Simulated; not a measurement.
**H2O on Al(111), ontop start, 2x2 cell: photoemission fingerprints**

Aim: how the adsorbate changes the work function, the valence spectrum and the core levels in H2O on Al(111), ontop start, 2x2 cell.

Main program and level: unnamed code; DFT, LDA, plane-wave PAW, default files, scalar-relativistic, in the first sound run; inputs show where later runs differ.

### 1. The starting structure

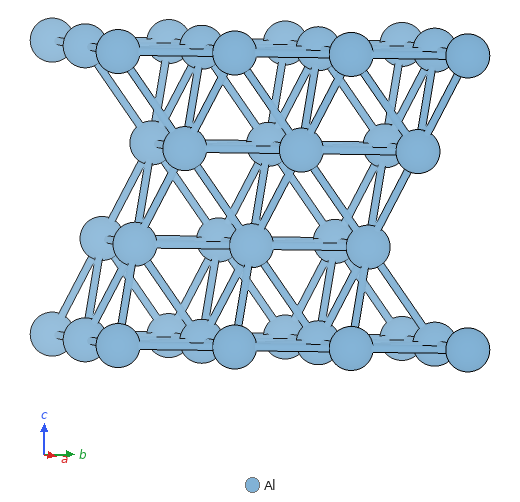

Start, viewed from the side, with the c axis up; aluminium light blue. 2×3×1 cells are drawn. Some periodic images of atoms are drawn too.

The cell holds 4 atoms: 4 Al. Its edges and angles: a = 2.857 Å, b = 2.857 Å, c = 21.997 Å, α = 90.0°, β = 90.0°, γ = 60.0°. It derives from Al. Vacuum lies along c.

### 2. The clean face

The clean face is the reference for what the added atoms change.

File input.yaml:

```yaml
crystal:
  lattice:
    - [2.856711396, 0.0, 0.0]
    - [1.428355698, 2.4739846402, 0.0]
    - [0.0, 0.0, 21.9974852626]
  atoms:
    - { symbol: Al, position: [0.0, 0.0, 0.659051937] }
    - { symbol: Al, position: [0.666666667, 0.666666667, 0.553017312] }
    - { symbol: Al, position: [0.333333333, 0.333333333, 0.446982688] }
    - { symbol: Al, position: [0.0, 0.0, 0.340948063] }
kpoints:
  mp_grid: { grid: [18, 18, 1] }
scf:
  occupations: { method: fermi_dirac, width: 0.05 }
  n_extra_bands: 12
hamiltonian:
  xc: lda
  pseudopotentials: { kind: paw }
output:
  forces: true
  write_potential: true
  volumetric_format: []
  dos:
    projected: true
    de: 0.05
    e_range: [-30, 12]
    method: { smearing: { sigma: 0.1, scheme: gaussian } }
efield:
  axis: 3
  dipole_correction: true
relax:
  f_tol: 0.03
  max_steps: 50
  constraints: [{ sites: [2, 3] }]
```

On the command line:

```sh
dft run input.yaml --threads 4 --pin off --max-ram 8192MiB --backend cpu --events-out ev --progress --plain --runs-dir out
```

Numbers of over 12 decimals in the logs are rounded to 6 here.

Log:

```text
scf.n_extra_bands = 12 over 6 filled bands (N_el = 12.0): the run solves 18 bands
Engine: dft, x86_64-unknown-linux-gnu
Pseudopotentials: kind: paw
Pseudopotential: Al, paw, valence charge 3, recommended cutoff 420 eV (normal), Al.paw
Functional definition: SPW92
  exchange = slater_x
  correlation = pw_c
Crystal: 4 atoms, lattice volume = 155.466 Å³
Basis set: ecut = 420 eV, 3061 PW (Γ)
Bands: 18, of which v1, the nominal top of the filled ones, is band 6 counted from 1 (5 counted from 0)
Symmetry: 6 space group operations
k-points: 37 of 324 (time reversal used)
Non-local potential: Al, projectors of the file, l = 0: 2, l = 1: 2, l = 2: 1
PAW form: soft (Blöchl's): semilocal exchange-correlation on the pseudo side does not see the compensation charge
PAW frozen core: Al, regenerated for the run's functional, and the local potential with it (the file was generated under x = pbe(κ = 0.804, μ = 0.219515), c = pbe(β = 0.066725))
PAW one-centre angular grid: Al, 110 points (default); XC on 64 Gauss nodes
Initial density: superposition of atomic densities (neutral atoms: chi_scale 0, normalization atom), corrected by the library's trained network
Initial wavefunctions: pseudopotential atomic-orbital guess
Functional: x = slater, c = lda
SCF iter   1: F=—  HF=-2050.594813 eV  |F-HF|=—  |Δ(HF+E_count)|=         —  Δρ=2.66e-3  dr2=6.69e-2  ethr=1.77e-3  p=0.000 e·Å  D=3.01e-14 V/Å  ΔV_dip=-0.00 eV  dr2_dipole=2.08e-7  V_vac-E_F(+/−)=4.19/4.19 eV  ⟨swp⟩=8.9  Hψ=5526  notcnv=0  defer=63
efield: sawtooth ramp at fractional position 0.9500 (placed from the atoms, in the widest stretch of the axis that holds none; the zero of the levels goes with the place), width 0.1000; the density the first Hamiltonian is built on has a dipole p = 0.000 e·Å; the dipole correction subtracts the counter field D = 3.01e-14 V/Å, which shifts the + side's vacuum level by -0.00 eV against the − side's; the planar-averaged density in the ramp window peaks in size at 1.0e-4 e/Å³
preconditioner: auto → LDOS  [metal: Δε(μ)=0.006 eV  Ē_g=9.205 eV  σ=0.050 eV  W_gap=0.03  n_scr=12 (ndim 8)  ℏωp=10.3 eV  f_vac=0.460  D(μ)=2.48/eV (n_scr^D=10)  β→1.0]
SCF iter   2: F=—  HF=-2050.588102 eV  |F-HF|=—  |Δ(HF+E_count)|=   6.71e-3  Δρ=7.14e-4  dr2=2.45e-3  ethr=5.57e-4  p=-0.000 e·Å  D=-6.64e-6 V/Å  ΔV_dip=0.00 eV  dr2_dipole=1.27e-7  V_vac-E_F(+/−)=4.24/4.24 eV  ⟨swp⟩=1.8  Hψ=1089  notcnv=0  defer=147
SCF iter   3: F=—  HF=-2050.588187 eV  |F-HF|=—  |Δ(HF+E_count)|=   8.47e-5  Δρ=3.14e-4  dr2=9.55e-4  ethr=2.04e-5  p=-0.000 e·Å  D=-2.36e-6 V/Å  ΔV_dip=0.00 eV  dr2_dipole=1.54e-9  V_vac-E_F(+/−)=4.23/4.23 eV  ⟨swp⟩=2.5  Hψ=796  notcnv=0  defer=163
SCF iter   4: F=—  HF=-2050.588089 eV  |F-HF|=—  |Δ(HF+E_count)|=   9.82e-5  Δρ=6.99e-5  dr2=3.30e-5  ethr=7.96e-6  p=-0.000 e·Å  D=-1.54e-6 V/Å  ΔV_dip=0.00 eV  dr2_dipole=6.60e-10  V_vac-E_F(+/−)=4.23/4.23 eV  ⟨swp⟩=2.1  Hψ=711  notcnv=0  defer=163
iter 5 did not close the SCF: its close was put off for the readings that it lacked (scf_convergence_deferred on its scf_iter line)
SCF iter   5: F=-2050.588086 eV  HF=-2050.588085 eV  |F-HF|=3.42e-7  |Δ(HF+E_count)|=   3.49e-6  Δρ=1.46e-5  dr2=4.63e-7  ethr=2.75e-7  p=-0.000 e·Å  D=-6.28e-7 V/Å  ΔV_dip=0.00 eV  dr2_dipole=5.12e-11  V_vac-E_F(+/−)=4.22/4.22 eV  ⟨swp⟩=2.4  Hψ=825  notcnv=0  defer=162
SCF iter   6: F=-2050.588086 eV  HF=-2050.588086 eV  |F-HF|=1.68e-8  |Δ(HF+E_count)|=   3.95e-7  Δρ=3.69e-6  dr2=7.64e-8  ethr=3.86e-9  p=-0.000 e·Å  D=-2.81e-7 V/Å  ΔV_dip=0.00 eV  dr2_dipole=6.34e-12  V_vac-E_F(+/−)=4.22/4.22 eV  ⟨swp⟩=13.5  Hψ=4924  notcnv=0
SCF 1 converged in 6 iterations: F = -2050.588086 eV  dr2 = 7.64e-8
  greatest PAW one-centre occupation: 0.476 electrons in one spin orbital (limit 2), on the Al atom at site 3 (counted from 0), in its partial waves of l = 0
relax step   1: F+E_penalty+E_count = -2050.58808570 eV  Δ(F+E_penalty+E_count) = +0.000e0 eV  max|allowed force component| = 1.197e-1 eV/Å  Δτ_max = 0.0000 Å  (6 SCF iters, dr2 threshold 2.25e-5 eV, accepted)
Initial density: handed on by an earlier stage of this run
Initial wavefunctions: those handed on with the density
iter 1 solved again at ethr=1.18e-3 eV; its pass at ethr=3.10e-3 eV (dr2=1.42e-1 eV) is discarded
SCF iter   1: F=—  HF=-2050.618861 eV  |F-HF|=—  |Δ(HF+E_count)|=         —  Δρ=3.02e-3  dr2=1.48e-1  ethr=1.18e-3  p=-0.000 e·Å  D=-2.81e-7 V/Å  ΔV_dip=0.00 eV  dr2_dipole=1.08e-2  V_vac-E_F(+/−)=4.24/4.24 eV  ⟨swp⟩=1.1  Hψ=3925  notcnv=0  defer=149
efield: sawtooth ramp at fractional position 0.9500 (handed on by an earlier solve), width 0.1000; the density the first Hamiltonian is built on has a dipole p = -0.000 e·Å; the dipole correction subtracts the counter field D = -2.81e-7 V/Å, which shifts the + side's vacuum level by +0.00 eV against the − side's; the planar-averaged density in the ramp window peaks in size at 2.9e-6 e/Å³
preconditioner: auto → LDOS  [metal: Δε(μ)=0.033 eV  Ē_g=9.281 eV  σ=0.050 eV  W_gap=0.16  n_scr=12 (ndim 8)  ℏωp=10.3 eV  f_vac=0.466  D(μ)=2.35/eV (n_scr^D=10)  β→1.0]
SCF iter   2: F=—  HF=-2050.605123 eV  |F-HF|=—  |Δ(HF+E_count)|=   1.37e-2  Δρ=1.23e-3  dr2=6.10e-3  ethr=1.18e-3  p=0.001 e·Å  D=6.21e-4 V/Å  ΔV_dip=-0.01 eV  dr2_dipole=8.65e-4  V_vac-E_F(+/−)=4.17/4.18 eV  ⟨swp⟩=1.7  Hψ=585  notcnv=0  defer=149
SCF iter   3: F=—  HF=-2050.604357 eV  |F-HF|=—  |Δ(HF+E_count)|=   7.66e-4  Δρ=4.59e-4  dr2=2.54e-3  ethr=5.08e-5  p=-0.000 e·Å  D=-5.80e-4 V/Å  ΔV_dip=0.01 eV  dr2_dipole=9.64e-5  V_vac-E_F(+/−)=4.18/4.16 eV  ⟨swp⟩=2.4  Hψ=869  notcnv=0  defer=161
SCF iter   4: F=—  HF=-2050.604117 eV  |F-HF|=—  |Δ(HF+E_count)|=   2.41e-4  Δρ=8.12e-5  dr2=2.99e-5  ethr=2.12e-5  p=-0.000 e·Å  D=-4.86e-4 V/Å  ΔV_dip=0.01 eV  dr2_dipole=1.82e-8  V_vac-E_F(+/−)=4.17/4.16 eV  ⟨swp⟩=1.5  Hψ=561  notcnv=0  defer=161
SCF iter   5: F=—  HF=-2050.604118 eV  |F-HF|=—  |Δ(HF+E_count)|=   1.79e-6  Δρ=2.30e-5  dr2=9.92e-7  ethr=2.49e-7  p=-0.000 e·Å  D=-5.55e-4 V/Å  ΔV_dip=0.01 eV  dr2_dipole=1.69e-7  V_vac-E_F(+/−)=4.17/4.16 eV  ⟨swp⟩=2.4  Hψ=956  notcnv=0  defer=168
SCF iter   6: F=-2050.604120 eV  HF=-2050.604120 eV  |F-HF|=4.66e-8  |Δ(HF+E_count)|=   1.57e-6  Δρ=5.18e-6  dr2=7.82e-8  ethr=8.33e-10  p=-0.001 e·Å  D=-6.39e-4 V/Å  ΔV_dip=0.01 eV  dr2_dipole=1.24e-9  V_vac-E_F(+/−)=4.17/4.15 eV  ⟨swp⟩=15.5  Hψ=4583  notcnv=0
SCF 2 converged in 6 iterations: F = -2050.604120 eV  dr2 = 7.82e-8
relax step   2: F+E_penalty+E_count = -2050.60412003 eV  Δ(F+E_penalty+E_count) = -1.603e-2 eV  max|allowed force component| = 4.626e-2 eV/Å  Δτ_max = 0.1567 Å  (6 SCF iters, accepted)
SCF iter   1: F=—  HF=-2050.604410 eV  |F-HF|=—  |Δ(HF+E_count)|=         —  Δρ=2.48e-4  dr2=1.31e-3  ethr=4.05e-5  p=-0.001 e·Å  D=-6.39e-4 V/Å  ΔV_dip=0.01 eV  dr2_dipole=2.94e-4  V_vac-E_F(+/−)=4.17/4.16 eV  ⟨swp⟩=2.0  Hψ=1745  notcnv=0  defer=164
efield: sawtooth ramp at fractional position 0.9500 (handed on by an earlier solve), width 0.1000; the density the first Hamiltonian is built on has a dipole p = -0.001 e·Å; the dipole correction subtracts the counter field D = -6.39e-4 V/Å, which shifts the + side's vacuum level by +0.01 eV against the − side's; the planar-averaged density in the ramp window peaks in size at 2.4e-6 e/Å³
preconditioner: auto → LDOS  [metal: Δε(μ)=0.006 eV  Ē_g=9.242 eV  σ=0.050 eV  W_gap=0.03  n_scr=12 (ndim 8)  ℏωp=10.3 eV  f_vac=0.466  D(μ)=2.33/eV (n_scr^D=10)  β→1.0]
SCF iter   2: F=—  HF=-2050.604315 eV  |F-HF|=—  |Δ(HF+E_count)|=   9.52e-5  Δρ=1.62e-4  dr2=1.64e-4  ethr=1.09e-5  p=-0.001 e·Å  D=-6.65e-4 V/Å  ΔV_dip=0.01 eV  dr2_dipole=3.01e-5  V_vac-E_F(+/−)=4.17/4.16 eV  ⟨swp⟩=1.4  Hψ=1002  notcnv=0  defer=164
SCF iter   3: F=—  HF=-2050.604295 eV  |F-HF|=—  |Δ(HF+E_count)|=   1.98e-5  Δρ=5.69e-5  dr2=4.19e-5  ethr=1.36e-6  p=-0.001 e·Å  D=-7.57e-4 V/Å  ΔV_dip=0.02 eV  dr2_dipole=5.99e-6  V_vac-E_F(+/−)=4.17/4.16 eV  ⟨swp⟩=2.8  Hψ=849  notcnv=0  defer=164
SCF iter   4: F=—  HF=-2050.604291 eV  |F-HF|=—  |Δ(HF+E_count)|=   3.94e-6  Δρ=1.91e-5  dr2=4.93e-6  ethr=3.49e-7  p=-0.001 e·Å  D=-7.76e-4 V/Å  ΔV_dip=0.02 eV  dr2_dipole=5.08e-7  V_vac-E_F(+/−)=4.17/4.16 eV  ⟨swp⟩=1.0  Hψ=503  notcnv=0  defer=164
SCF iter   5: F=-2050.604291 eV  HF=-2050.604291 eV  |F-HF|=3.84e-8  |Δ(HF+E_count)|=   5.42e-8  Δρ=2.39e-6  dr2=7.02e-8  ethr=8.33e-10  p=-0.001 e·Å  D=-7.75e-4 V/Å  ΔV_dip=0.02 eV  dr2_dipole=1.18e-8  V_vac-E_F(+/−)=4.17/4.16 eV  ⟨swp⟩=12.9  Hψ=4355  notcnv=0
SCF 3 converged in 5 iterations: F = -2050.604291 eV  dr2 = 7.02e-8
relax step   3: F+E_penalty+E_count = -2050.60429094 eV  Δ(F+E_penalty+E_count) = -1.709e-4 eV  max|allowed force component| = 1.027e-2 eV/Å  Δτ_max = 0.0104 Å  (5 SCF iters, accepted)
NSCF: frozen V_eff on 37 k-points
the band table was solved once a step of the walk had ended and its energy, with any forces and stress, was formed, with the checks that follow a solve (6064 applications of the Hamiltonian). They found nothing against the state; the energy, forces and stress were not computed again (output.eigenvalues in the input reference)
WARN: The output density's exchange-correlation potential varies sharply where the density is thin. Do not read a vacuum level from v_tot or v_xc, or from such a field of the output density. On a cell that repeats whose density bears no net charge and no dipole along the vacuum's axis use v_es (v_loc + v_h of the components); under efield.dipole_correction with no amplitude use v_es + v_field, which holds any externa [...]
SCF converged after 5 iterations
Free energy (F): -2050.604291 eV
Harris-Foulkes:  -2050.604291 eV  (|F-HF|=3.84e-8)
Internal energy: -2050.586118 eV  (E = F + TS)
E sigma→0 (E₀):  -2050.595204 eV
Entropy (-TS):   -0.018173 eV (-4.543 meV/atom)
Fermi energy:    0.932845 eV
Dipole field:    D = -0.000940 V/Å  (p = -0.000808 e·Å, saw-weighted, corrected)
Work function:   Φ+ = 4.1750 eV   Φ− = 4.1544 eV
Levels:          The Fermi level and band energies are counted from a zero that moves with the ramp; work functions are not
--- Per-component energies (eV) ---
  E_band       = -39.170377
  E_kinetic    = 88.885557
  E_local      = -2300.705599  (includes V_loc(G=0)·N_el)
  E_nonlocal   = 44.434162
  E_hartree    = 1129.481476
  E_xc         = -155.560736
  E_vxc        = -114.848543  (∫ρ·V_xc dr)
  E_paw        = -1772.948122  (= ΣΔE_a)
  E_vpaw       = -15.905320  (= ΣTr[D̂ρ^β])
  E_aug_tail   = -0.000016  (compensation charges beyond the density's cutoff)
  E_efield     = 0.000000  (sawtooth field / dipole correction)
  E_vefield    = -0.000704  (∫n·V_field dr)
  E_ewald      = 915.604293
  E_core_change = 0.222866  (= ΣΔE_core)
  E_smearing   = -0.018173  (= −TS)
  E_closure    = -0.000000  (closes the sum)
  Σ components = -2050.604291   (vs F -2050.604291, Δ=0.00e0)
--- Forces (eV/Å), atoms counted from 1 ---
  atom   1  Al    -0.00000000    -0.00000000     0.00535393
  atom   2  Al     0.00000000    -0.00000000    -0.01026704
  atom   3  Al    -0.00000000     0.00000000    -0.14070077
  atom   4  Al     0.00000000     0.00000000     0.14564893
  max |Σ_I F_I| component: 3.50e-5 eV/Å
--- Band table (eV; the first three rows and the last of 37) ---
  k-point 0: bands = [... 2 lower, -7.1764, -4.8192, -2.3674, 0.6022, 3.1088, 4.6304, 5.0786, 6.6067, ... 8 higher]
  k-point 1: bands = [... 2 lower, -7.1032, -4.7461, -2.2979, 0.6717, 3.1783, 4.7026, 5.1522, 6.6766, ... 8 higher]
  k-point 2: bands = [... 2 lower, -6.8836, -4.5269, -2.0896, 0.8788, 3.3842, 4.9166, 5.3716, 6.8728, ... 8 higher]
  k-point 36: bands = [... 2 lower, -2.1614, -1.1837, -1.1382, -1.0588, 0.2971, 0.3008, 1.2593, 2.8531, ... 8 higher]
--- Relaxed structure (3 steps of the walk, 3 accepted, 0 SCFs on fresh bases) ---
  F+E_penalty+E_count = -2050.60429094 eV   max|allowed force component| = 1.027e-2 eV/Å
  atoms:
    - { symbol: Al, position: [-5.973636647275451e-18, 0, 0.652064] }
    - { symbol: Al, position: [0.666667, 0.666667, 0.548642] }
    - { symbol: Al, position: [0.333333, 0.333333, 0.446983] }
    - { symbol: Al, position: [0.0, 0.0, 0.340948] }
```

Run time: 6.4 s. Hardware: 4 threads of Intel Xeon at 2.80GHz (Skylake/Cascade Lake), shared host; peak memory 0.43 GiB; 22 s of CPU time.

Relaxation path:

```
step  energy less that of the first step (eV)  largest force component (eV/Å)
   1                                   0.0000                          0.1197
   2                                  -0.0160                          0.0463
   3                                  -0.0162                          0.0103
```

Forces are held to the 6 operations that the run works with; a distortion that breaks them can't arise in this run.

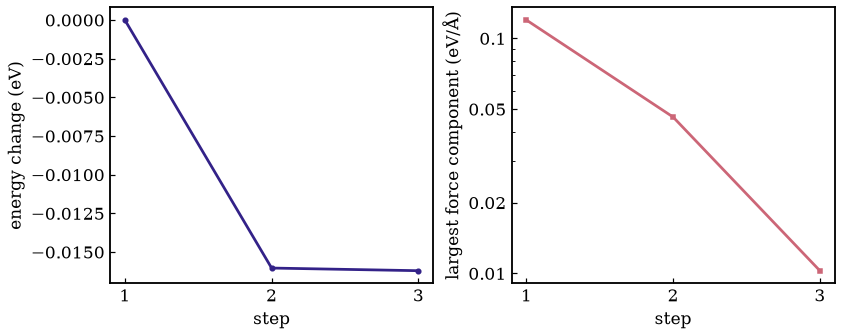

Energy and largest force along the relaxation.

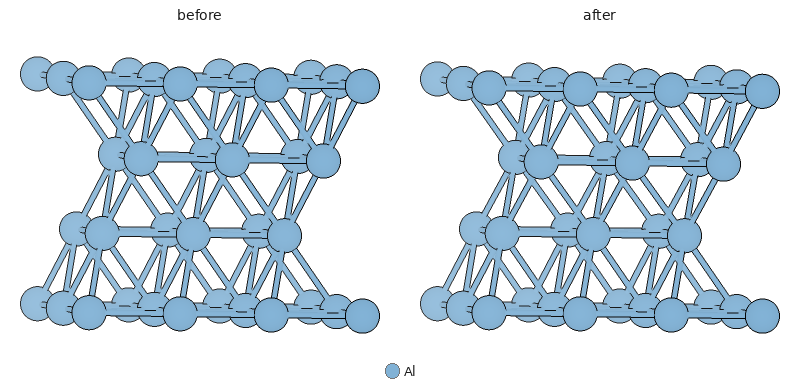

Before and after, at one scale.

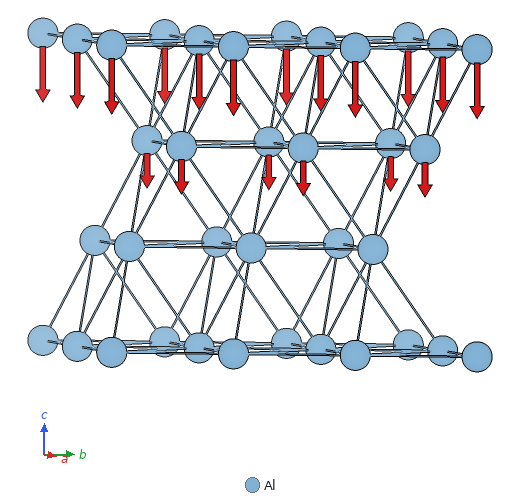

Displacements in the relaxation, exaggerated; the longest in the cell stands for 0.15 Å. 2×3×1 cells are drawn. Some periodic images of atoms are drawn too.

The atoms that moved most (Å):

```
atom     dx     dy      dz  length
 Al1  0.000  0.000  -0.154   0.154
 Al2  0.000  0.000  -0.096   0.096
```

Final coordinates:

```xyz
4
Lattice="2.8567 0.0000 0.0000 1.4284 2.4740 0.0000 0.0000 0.0000 21.9975" Properties=species:S:1:pos:R:3
Al    0.0000    0.0000   14.3438
Al    2.8567    1.6493   12.0687
Al    1.4284    0.8247    9.8325
Al    0.0000    0.0000    7.5000
```

Numbers from this step:

* free energy: -2050.6043 eV
* energy at zero smearing: -2050.5952 eV
* smearing term TS: 0.01817 eV
* Fermi energy: 0.9328 eV
* symmetry operations: 6
* zero of energy: Fermi level
* share of occupied states in no projected shell: 0.0154 of the occupied states in the window
* DOS at the Fermi level: 2.269 states/eV/cell
* work function, upper face: 4.173 eV
* work function, lower face: 4.156 eV

The DOS has structure finer than the step of the table below, so its rows give means over 1 eV, whole bins alone (the curve runs from -12.6 to 7.47 eV). Peaks (eV: height): total 3.7: 3.69, 4.3: 3.98, 5.2: 3.62, 5.7: 3.86, 6.2: 3.72, 6.9: 4.32, 7.3: 3.96; Al 3p 2.3: 1.82, 2.7: 2.07, 3.0: 1.89, 3.7: 2.18, 4.3: 2.28, 5.3: 1.82, 5.8: 1.91; Al 3s -4.3: 0.736, 0.0: 0.920, 0.8: 0.709, 1.4: 0.867, 2.3: 0.828, 2.7: 0.736, 3.7: 0.807.

DOS against E, zero at the Fermi level; means over each step; values in states/eV/cell:

```
E (eV)  total   Al 3p   Al 3s
   -12      0       0       0
   -11  0.120  0.0347  0.0850
   -10  0.372   0.188   0.183
    -9  0.619   0.371   0.247
    -8  0.794   0.495   0.296
    -7  0.926   0.601   0.321
    -6  0.965   0.614   0.345
    -5   1.24   0.770   0.463
    -4   1.37   0.901   0.457
    -3   1.53    1.12   0.388
    -2   1.60    1.20   0.363
    -1   1.49   0.967   0.472
     0   1.86    1.21   0.561
     1   2.05    1.38   0.540
     2   1.84    1.18   0.480
     3   2.17    1.41   0.477
     4   2.78    1.59   0.474
     5   2.81    1.50   0.410
     6   3.35    1.50   0.307
```

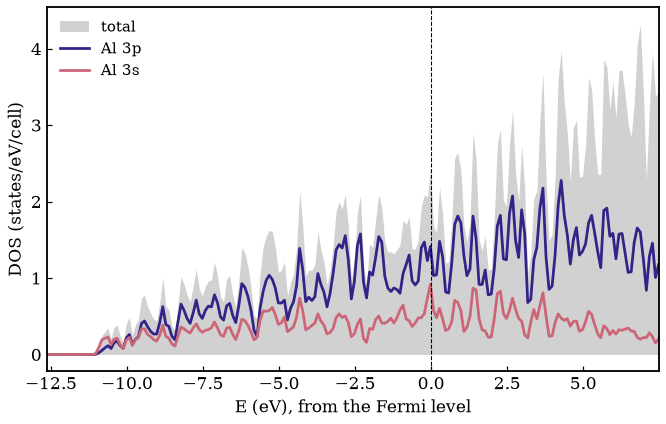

DOS, plotted against E.

This run's widths, added to any smearing of the DOS itself: Gaussian 0.3 eV, Lorentzian 0.2 eV plus 0.03 an eV of depth. Table of intensity by binding energy, zero at the Fermi level; values in % of the maximum within 13 eV:

```
binding energy (eV)  21.2 eV  60 eV  400 eV  1486.7 eV  9251.7 eV
                  0     66.6   65.6    67.6       68.8       69.7
                  2     86.3   89.2    85.2       77.0       71.8
                  4     81.1   76.7    82.5       84.1       84.7
                  6     64.5   59.2    66.1       69.0       70.3
                  8     51.0   43.7    52.8       57.1       59.1
                 10     24.4   18.2    25.8       31.3       34.3
                 12        -   1.70    2.27       2.69       2.93
```

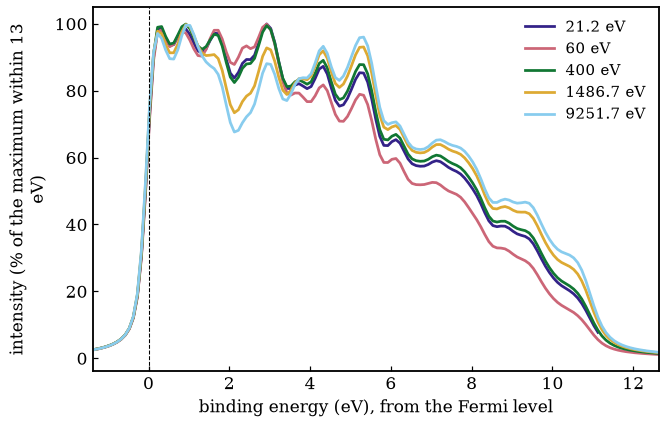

Intensity against binding energy.

The planar mean, electrostatic potential oscillates, so the rows of the table below give means over windows of 2 Å about each position, cut where the curve ends. Its maxima inside the range that stand out by 2 % of the span (Å: eV): 8.7: -0.349, 11.0: -0.914, 13.2: -0.672. Its minima: 7.5: -7.32, 9.8: -7.46, 12.0: -7.45, 14.4: -7.32.

From the Fermi level. Planar mean, electrostatic potential against z; means over each step:

```
z (Å)  planar mean, electrostatic potential (eV)
    0                                       4.16
    2                                       4.16
    4                                       4.13
    6                                       1.49
    8                                      -4.58
   10                                      -5.22
   12                                      -5.28
   14                                      -4.94
   16                                       2.23
   18                                       4.16
   20                                       4.17
```

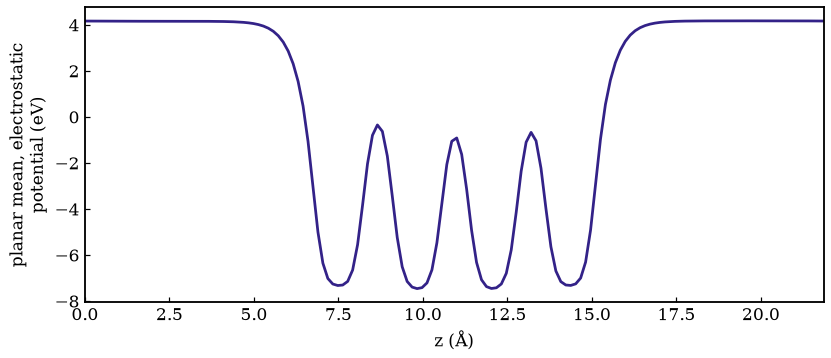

Planar mean, electrostatic potential, plotted against z.

The spectra weight each projected shell by its atomic cross section (Dirac–Hartree–Slater) and angular factor, for unpolarised light with the analyser at 54.7° from the beam. Broadening, on top of any smearing of the DOS itself: a Gaussian of 0.3 eV and a Lorentzian of 0.2 eV plus 0.03 times the binding energy (full widths), Fermi edge at 20 K. Each atom is damped by exp[−depth/(λ cos θ)], θ = 75° from the normal, λ from the universal curve. Curves are cut 10 eV under the photon energy, above any shell that the free atom's threshold puts out of reach, or at the lower edge of the window: 11.2 eV at 21.2 eV, 12.7 eV at 60 eV, 12.7 eV at 400 eV, 12.7 eV at 1486.7 eV and 12.7 eV at 9251.7 eV. Dipole terms alone, which is rough above 3 keV; no background, satellites or final-state effects.

How the area divides among the shells (%):

```
shell  21.2 eV  60 eV  400 eV  1486.7 eV  9251.7 eV
Al 3s     52.7   40.1    58.7       81.3       96.0
Al 3p     47.3   59.9    41.3       18.7        4.0
```

At the Fermi level the DOS is 2.27 states/eV a cell, and on the broadened curves Al 3p holds 58 % of the total there.

[end of part 1 of 5]

[Logs are printed without paths, hosts, clocks, repeated set-up lines and the standing remarks that a program may print on its own settings, such as how far it seeks lower states.]

[Hosts, paths, dates, database ids (printed as entryN), source tags and the programs' standing remarks are cut or masked in the printed files.]

[Maps of the electrostatic potential energy from the program leave out the sawtooth potential of an applied field or a dipole correction, so their vacuum need not be flat; work functions include it.]
